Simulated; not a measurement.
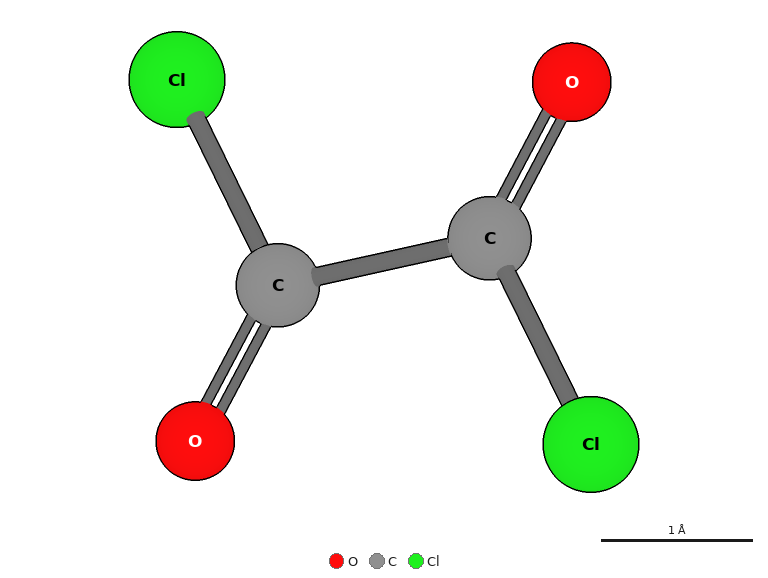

Starting geometry of the run.

Input:

```yaml
crystal:
  periodic: [false, false, false]
  atoms:
    - {symbol: O, position_ang: [-0.669153, 0.058569, -1.600751]}
    - {symbol: C, position_ang: [-0.366840, -0.394714, -0.556692]}
    - {symbol: Cl, position_ang: [-0.689962, -2.033795, -0.075826]}
    - {symbol: C, position_ang: [0.367607, 0.394469, 0.556362]}
    - {symbol: O, position_ang: [0.675628, -0.060645, 1.597953]}
    - {symbol: Cl, position_ang: [0.682730, 2.036117, 0.078954]}
basis:
  gaussian: {orbitals: def2-SVP}
hamiltonian: {xc: {name: revPBE}}
md: {timestep: 1 fs, n_steps: 20, ensemble: nvt_langevin, temperature: 300, initial_velocities: maxwell_boltzmann, friction: 0.01, seed: 751}
```

It was started with:

```sh
dft run in.yaml --threads 4 --pin off --events-out ev --progress --plain --max-ram 10444MiB
```

What the program printed (its end):

```
mean field -31194.12363103 eV, -1146.3628993041 hartree, gradient 1.8e-5 eV, S^2 0.000000; 1 other end points of the search recorded, 0 dependent functions left out
the calculation of the forces begins
reference -31194.12365718 eV, -1146.3629002648 hartree; 31, 31 occupied and 61, 61 virtual orbitals, 992 factors
md step    20: t =    20.00 fs  T =   143.3 K  F+E_penalty+E_count = -31194.12363103 eV  E_kin = 0.111127 eV  (30 SCF iters)
Total energy: -31194.12365718 eV, -1146.3629002648 hartree
Atom 0 at    -0.788927     0.079251    -1.651739 Å, force     0.657388     0.476058     0.357554 eV/Å
Atom 1 at    -0.353712    -0.368992    -0.634498 Å, force    -0.230664    -0.671708     1.069937 eV/Å
Atom 2 at    -0.734057    -2.026613    -0.104989 Å, force     0.036930    -0.385704    -0.012703 eV/Å
Atom 3 at     0.451984     0.334794     0.609953 Å, force    -0.852602     1.274941    -1.808775 eV/Å
Atom 4 at     0.667844    -0.074744     1.699604 Å, force     0.159542    -0.365455     0.020092 eV/Å
Atom 5 at     0.735941     2.052454     0.052655 Å, force     0.229406    -0.328131     0.373894 eV/Å
Dipole moment:     0.042461    -0.044481     0.006073 e Å
```

The calculation finished and met its thresholds.

The run behind this (6 atoms in its input) took 17 s on 4 threads of Arm Neoverse V1. The host was shared, and the program was a development build.
